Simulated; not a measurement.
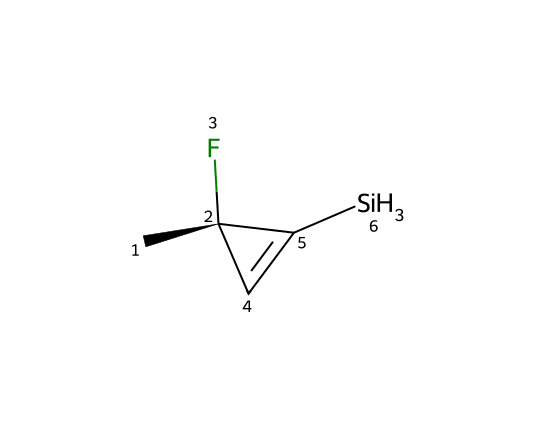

Skeletal drawing with numbered atoms; wedges and dashes mark any stereocentres. The configuration is that of a computed structure (PBE-D4/def2-SVP).

Q: Assign CIP descriptors.

A: C2: S.

Q: Write the isomeric SMILES.

A: C[C@]1(F)C=C1[SiH3]

Cost: the calculation behind this (13 atoms in its input) needed 19 s of wall time on 4 threads of Intel Xeon at 2.6 GHz. The host was shared with other jobs. The program was a development build.
